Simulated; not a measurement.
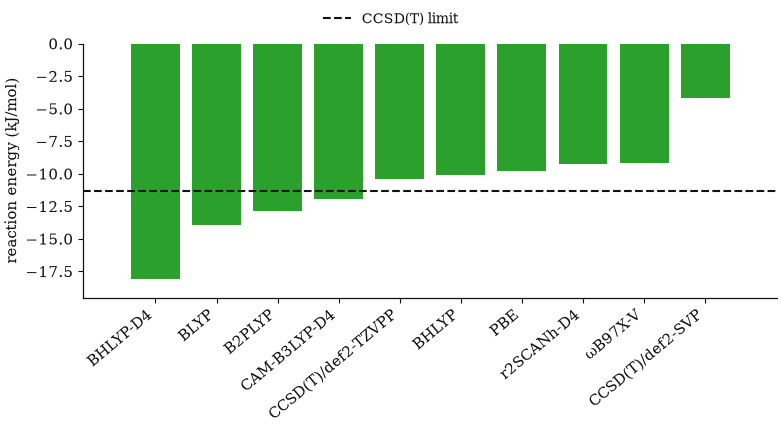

Electronic reaction energy of BNH₃SeF (NB(F)[SeH]) + GeHCl₃ ([Cl][GeH]([Cl])[Cl]) → GeHSeCl₃ ([Cl][Ge]([Cl])([Cl])[SeH]) + BNH₃F (NBF) (SMILES in brackets) at several levels (functionals in def2-TZVPP unless a basis is named), isolated molecules at PBE0-D4 triple-zeta geometries, minima by their frequencies, no zero-point or thermal terms. The line is frozen-core CCSD(T) at the basis limit (MP2 extrapolated from triple and quadruple zeta, plus CCSD(T) less MP2 in a smaller set). B2PLYP holds a correlation term that converges slowly with the basis, so part of the distance to the limit is basis error. No dispersion term is added to BLYP, B2PLYP, BHLYP and PBE. The distance of CCSD(T)/def2-TZVPP and CCSD(T)/def2-SVP to the limit includes basis error.

Question: What range do the values span, the line included?

Answer: From −18.1 kJ/mol (BHLYP-D4) to −4.2 kJ/mol (CCSD(T)/def2-SVP).

Question: Give the values.

Answer:
| level | kJ/mol | less CCSD(T) limit |
| --- | --- | --- |
| BHLYP-D4 | −18.1 | −6.7 |
| BLYP | −13.9 | −2.6 |
| B2PLYP | −12.8 | −1.5 |
| CAM-B3LYP-D4 | −12.0 | −0.6 |
| CCSD(T)/def2-TZVPP | −10.4 | 0.9 |
| BHLYP | −10.1 | 1.2 |
| PBE | −9.8 | 1.5 |
| r2SCANh-D4 | −9.3 | 2.1 |
| ωB97X-V | −9.2 | 2.1 |
| CCSD(T)/def2-SVP | −4.2 | 7.2 |
| CCSD(T) limit | −11.3 | 0.0 |

Caveats: no scalar relativity up to krypton; outer-core shells are correlated without core-valence functions, which makes the correlated values less sure.
